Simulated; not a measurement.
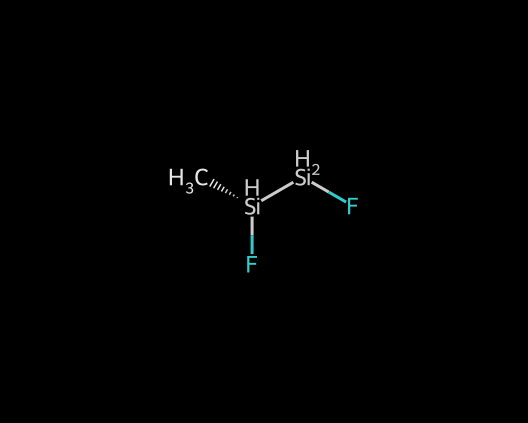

A structural formula.

Write the SMILES.

Answer. C[Si@@H](F)[SiH2]F

What is the molecular formula?

Answer. CH6F2Si2.

An optimisation with PBE0-D4/def2-TZVP gave a structure of which point group?

Answer. C1.

The parts below concern this one geometry. Atoms keep their numbers from picture to picture. The computed structure is the end point of a PBE0-D4/def2-TZVP optimisation.

Vibrations

Harmonic vibrations computed with RKS PBE0-D4/def2-TZVP at a stationary point of the same level.

List the wavenumbers.

Answer. 27 modes: 38, 93, 155, 172, 213, 248, 430, 483, 664, 705, 734, 761, 809, 837, 852, 904, 917, 953, 1277, 1441, 1446, 2205, 2213, 2225, 3049, 3133, 3142 cm⁻¹.

Electronic properties

Method: RKS BLYP-D4/def2-TZVPP.

Estimate the HOMO–LUMO gap.

Answer. 5.09 eV.

Estimate the HOMO energy (Kohn–Sham orbital).

Answer. −6.76 eV.

What is the dispersion correction?

Answer. −46.7 kJ/mol.

Dipole moment

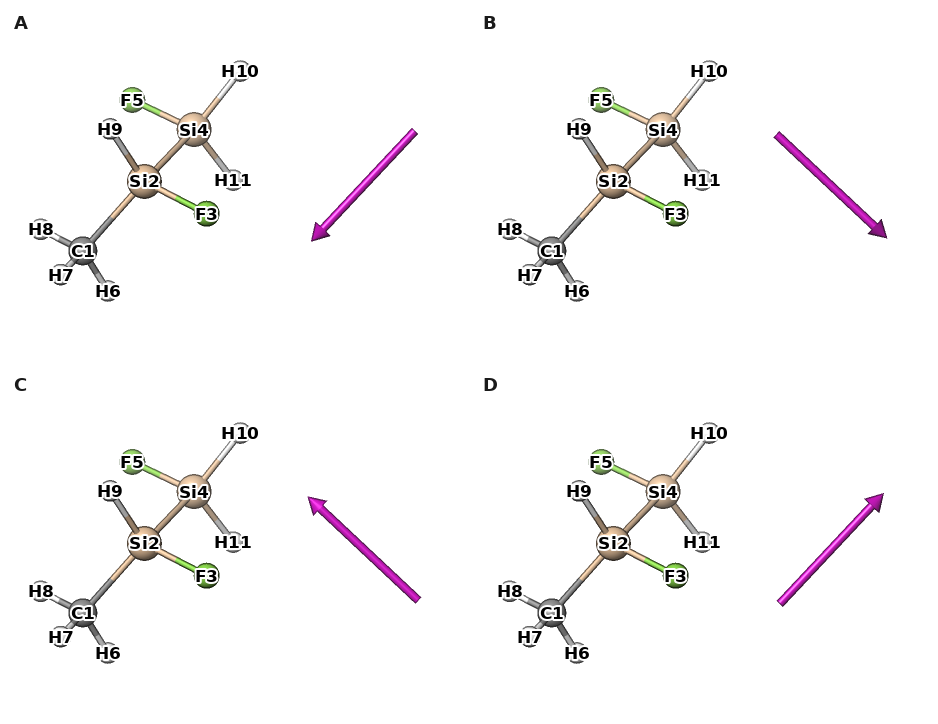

The same molecule four times, each with an arrow. Properties computed with RKS PBE-D4/def2-TZVPP.

Which arrow points along the dipole moment, from the negative to the positive end?

Answer. A. The dipole moment is 1.02 D; it points from the side of H10 to the side of H7 (the outermost atoms at the two ends).

Charges

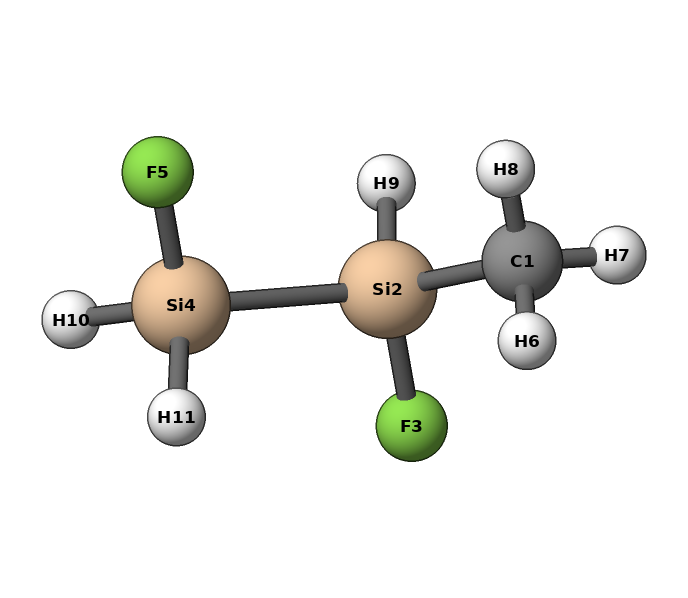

The questions are on Mulliken charges. Method: RKS r2SCAN-D4/def2-TZVPP.

Which atom carries the highest charge (most positive or least negative)?

Answer. Si2 (0.53 e).

And the lowest?

Answer. F3, F5 (−0.34 e).

Give the Mulliken charges atom by atom.

```tsv
atom	value (e)
C1	−0.31
Si2	0.53
F3	−0.34
Si4	0.47
F5	−0.34
H6	0.08
H7	0.09
H8	0.09
H9	−0.10
H10	−0.08
H11	−0.09
```

Mulliken values depend strongly on the basis set and can even reverse the polarity of a bond.

Wall times with 11 atoms in the input: BLYP-D4/def2-TZVPP single point, 1.9 s; PBE-D4/def2-TZVPP single point, 2.4 s; r2SCAN-D4/def2-TZVPP single point, 4.8 s; PBE0-D4/def2-TZVP relaxation, 21 s; PBE0-D4/def2-TZVP vibrational analysis, 2.2 min. They ran on 4 threads of Arm Neoverse V1. Launch command: `dft run in.yaml --threads 4 --pin off --events-out ev --progress --plain --max-ram 10444MiB`. The times give a sense of scale, and aren't a controlled comparison. The hosts were shared with other jobs. The program was a development build.
